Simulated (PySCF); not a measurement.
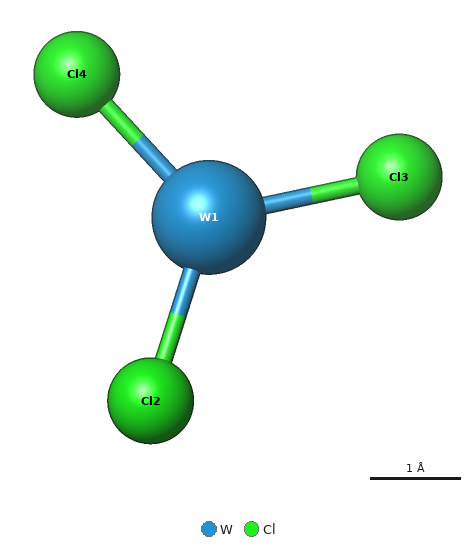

The input geometry (ball-and-stick view, seen at a tilt; atoms are numbered from 1 in the order of the input). Sticks mark near contacts. Bond lengths as drawn: Cl–W 2.18 Å.

**Frequency calculation, with input and output: WCl₃ (charge +1)**

WCl₃, charge +1, computed with RKS-based B3LYP, W def2-SVP with ECP60, Cl def2-SVP; non-relativistic Hamiltonian with a scalar-relativistic core potential; density fitting (PySCF 2.14.0).

Input file
```python
from pyscf import gto, scf, dft
mol = gto.M(atom='''
W     -0.000000     0.000000    -0.000000
Cl    -0.001009     0.000000     2.179727
Cl     1.888203     0.000000    -1.088990
Cl    -1.887195     0.000000    -1.090737''',
    basis={'W': 'def2-SVP', 'Cl': 'def2-SVP'},
    ecp={'W': 'def2-SVP'},
    charge=1, spin=0)
mf = dft.RKS(mol, xc='B3LYP')
mf.grids.atom_grid = (75, 302)
aux = {'W': 'def2-universal-JKFIT', 'Cl': 'def2-universal-JKFIT'}
mf = mf.density_fit(auxbasis=aux)
mf.conv_tol = 1e-09
mf.diis_space = 10
mf.max_cycle = 60
mf.verbose = 4
mf.kernel()
```

The script is an equivalent of the set-up of the self-consistent field. The run itself was carried out by a driver, which started from the orbitals of the step before it where there was one and computed the further properties.

Command:
```bash
OMP_NUM_THREADS=2 python axn.py task.json out
```

Log
```
init E= -1447.110979712
  HOMO = -0.45579239819807  LUMO = -0.363601620456732  gap/eV = 2.50864
cycle= 1 E= -1447.11097971181  delta_E= 1.9e-10  |g|= 2.78e-05  |ddm|= 3.58e-05
  HOMO = -0.45578294035921  LUMO = -0.36359330306328  gap/eV = 2.50861
cycle= 2 E= -1447.11097970997  delta_E= 1.83e-09  |g|= 8.62e-05  |ddm|= 0.000109
  HOMO = -0.455790209082003  LUMO = -0.363599676678675  gap/eV = 2.50863
cycle= 3 E= -1447.11097971202  delta_E= -2.05e-09  |g|= 2.85e-06  |ddm|= 8.25e-05
  HOMO = -0.455790143319661  LUMO = -0.36359967515672  gap/eV = 2.50863
cycle= 4 E= -1447.11097971203  delta_E= -2.73e-12  |g|= 2.78e-07  |ddm|= 3.58e-06
  HOMO = -0.455790129768069  LUMO = -0.363599656972389  gap/eV = 2.50863
Extra cycle  E= -1447.11097971203  delta_E= -4.09e-12  |g|= 3.64e-07  |ddm|= 1.17e-06
converged SCF energy = -1447.11097971203
```

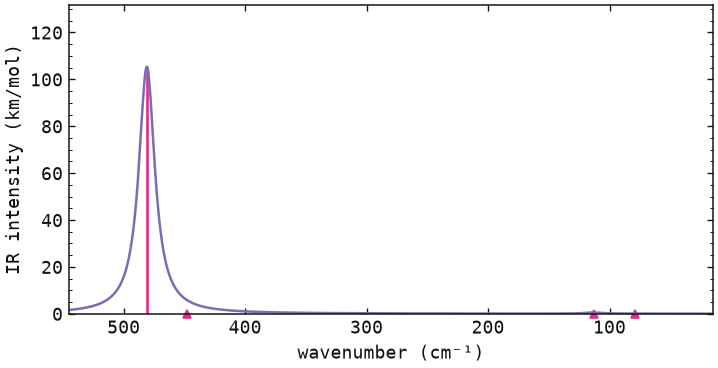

Harmonic infrared spectrum, unscaled: sticks (degenerate modes added up, dark ones marked on the axis) with a Lorentzian envelope of 16 cm⁻¹ full width, scaled to the tallest stick. 6 modes from 79 to 481 cm⁻¹, none imaginary. The strongest line is at 481 cm⁻¹ (105 km/mol). All modes, in cm⁻¹ (km/mol): 79 (0.0), 113 (0.3), 113 (0.3), 448 (0.0), 481 (53), 481 (53).

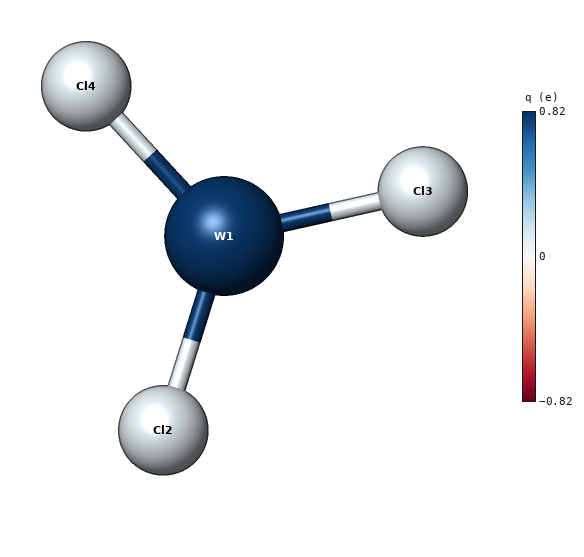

Mulliken charges, as the colour of each atom (ball-and-stick view, seen on its broad side; atoms are numbered from 1 in the order of the input). By element: W +0.79 and Cl +0.07 e.

Results in brief

- outcome: converged
- total energy: −1447.110980 hartree
- HOMO: −12.40 eV
- LUMO: −9.89 eV
- zero-point energy: 0.003906 hartree
- wavenumbers, lowest and highest: 79 and 481 cm⁻¹
- hardware: 2 threads of Arm Neoverse V2, 24 GiB of memory available, shared host
- wall time: 19 s (CPU time 34 s)
- peak memory: 1 GiB
